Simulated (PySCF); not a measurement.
**C3H12N2OSi: density, localisation and related maps**

Input file:

```
{"job": {"kind": "uv", "xc": "CAM-B3LYP", "basis": "def2-SVPD", "nstates": 8, "ntriplets": 3}, "charge": 0, "multiplicity": 1}
C      2.556502    -1.313168     0.505772
O      1.189036    -1.069202     0.459603
Si     0.483341     0.175091    -0.309231
N      1.201599     1.671048     0.173441
N     -1.121501     0.164837     0.283215
C     -2.058689     1.147718    -0.183753
C     -1.769069    -1.048002     0.714662
H      2.727099    -2.177187     1.149858
H      2.947886    -1.528625    -0.492510
H      3.094046    -0.452266     0.910170
H      0.612472    -0.055709    -1.765698
H      2.176772     1.816438    -0.028629
H      0.698764     2.528380     0.022837
H     -1.530940     2.048860    -0.480078
H     -2.766040     1.399813     0.611977
H     -2.634408     0.787217    -1.046957
H     -2.351392    -1.507668    -0.094201
H     -1.014845    -1.750891     1.050651
H     -2.450437    -0.827434     1.541737
```

Command:

```sh
OMP_NUM_THREADS=1 python probes_run.py task.json out
```

Geometry: GFN2-xTB.

Method: CAM-B3LYP/def2-SVPD, SCF density, gas phase (PySCF 2.14.0).

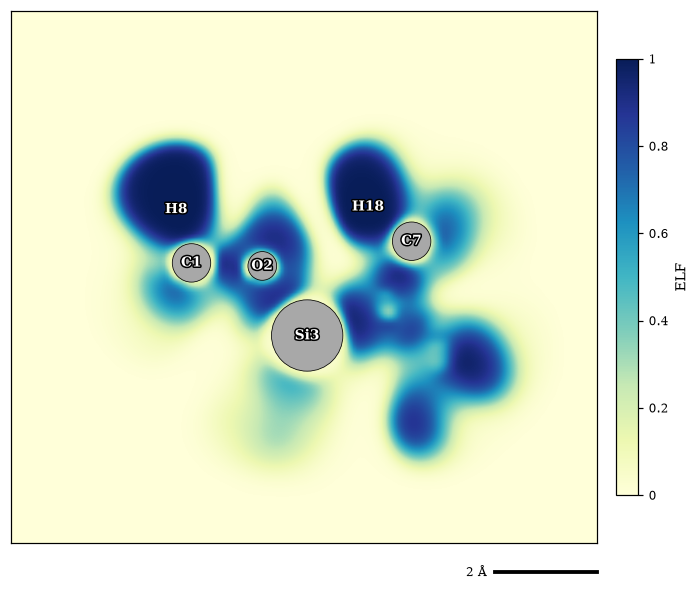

Figure 1. ELF on the plane of atoms C1, O2 and Si3. Grey discs cover the atomic cores.

Question: Interpret the plot.

Answer:
- The section cuts through C, O, Si and H sites.
- C–O (1.39 Å): the ELF peaks at about 0.90 between the atoms; a shared but strongly polarised pair.
- Si–O (1.62 Å): the ELF peaks at about 0.90 between the atoms: a polar covalent bond.
- C–H (1.08 Å): the ELF climbs to about 1 towards the hydrogen, as it does in any bond to H; an ordinary covalent bond to hydrogen.
- The ELF also peaks beside O2, away from the bonds: lone-pair regions.

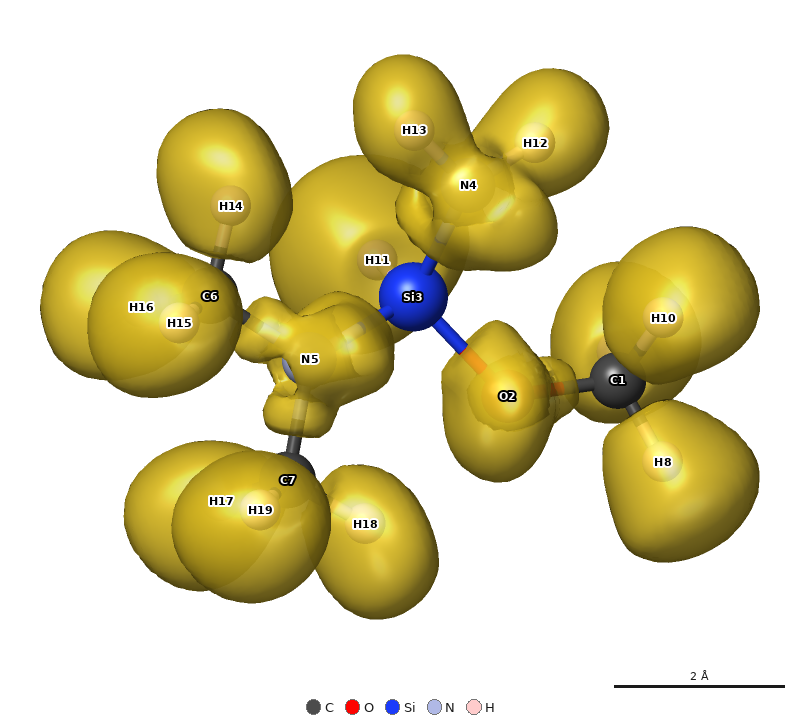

Figure 2. Isosurface of the ELF at 0.75 (yellow), seen at a tilt. Core shells and regions of very low density are left out.

Question: Identify the bonds, lone pairs and shells in this picture.

Answer: The surface consists of ten regions around hydrogen nuclei, one region on N in which the atom's valence shell and bonds are merged, one region on O in which the atom's valence shell and bonds are merged and one joined region spread over several atoms (H, N), in which their bonds and any lone pairs are merged. Profiles from the grid: C–N (1.44 Å): the ELF peaks at about 0.95 between the atoms; a covalent bond.

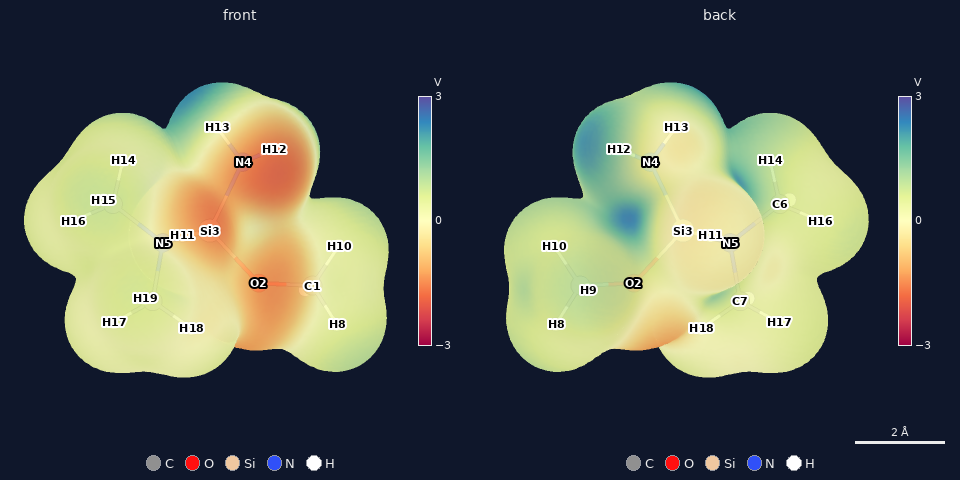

Figure 3. The molecular electrostatic potential painted on the density surface at 0.004 e/bohr³, seen from the front and from behind; the colour scale runs from red (negative) to blue (positive).

Question: Which sites attract a positive test charge, and which a negative one?

Answer: A positive charge is drawn to the negative regions and a negative charge to the positive ones. The most negative region (about −1.8 V) lies over N4, the most positive (about +2.2 V) over Si3, H12 and H13. N4 is a likely acceptor of a hydrogen bond.

Time and hardware: the TDDFT CAM-B3LYP/def2-SVPD run behind this (19 atoms in its input) needed 95 s of wall time on one thread of Arm Neoverse V2, with a peak memory of 1.2 GiB. The host was shared with other jobs, which can slow a run.
